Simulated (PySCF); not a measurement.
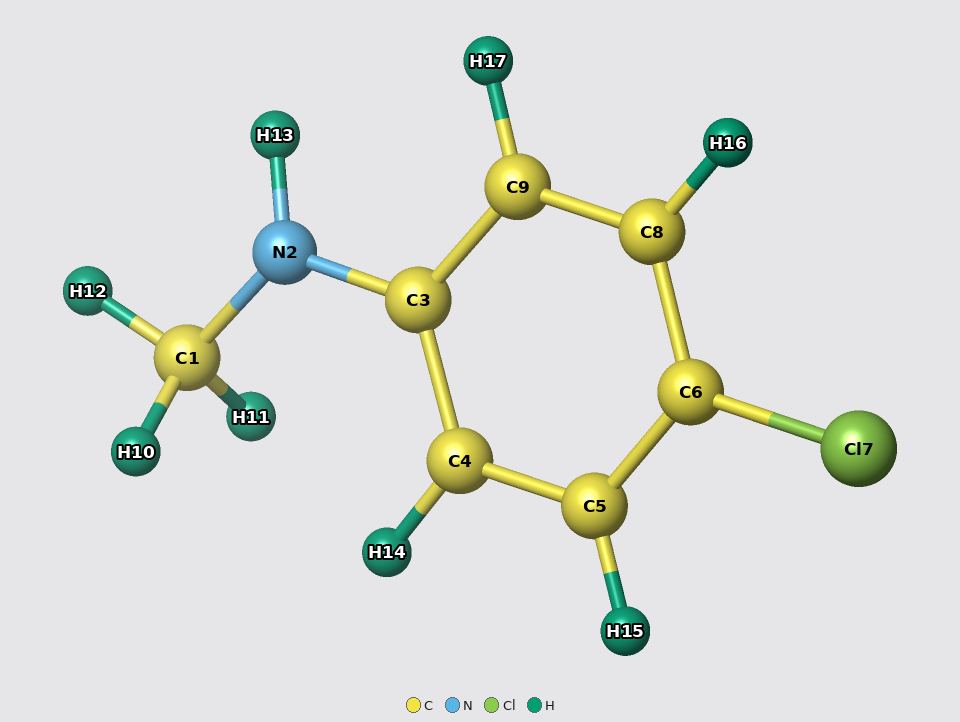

The computed structure is the end point of a PBE0-D3(BJ)/def2-SVP optimisation. No frequency run is at hand to confirm it as a minimum. Electric field gradients from the ground-state density, PBE0/pcSseg-1 in benzene (IEF-PCM) (PySCF 2.14.0), non-relativistic apart from any core potentials.

Give the largest field-gradient component, the quadrupole coupling constant and the asymmetry for 14N at N2 (Q = 20.44 mb), 35Cl at Cl7 (Q = −81.7 mb), 2H at H10 (Q = 2.86 mb), 2H at H11 (Q = 2.86 mb).

```csv
atom,V_zz (a.u.),e²qQ/h (MHz),η
N2,−1.200,−5.76,0.10
Cl7,3.855,−74.0,0.05
H10,0.279,0.188,0.06
H11,0.273,0.183,0.06
```

Run time: the PBE0/pcSseg-1 NMR shielding run behind this (17 atoms in its input) took 34 s of wall time on one thread of Intel Xeon Platinum 8488C, with a peak memory of 1 GiB. The host was shared with other jobs, which can slow a run.
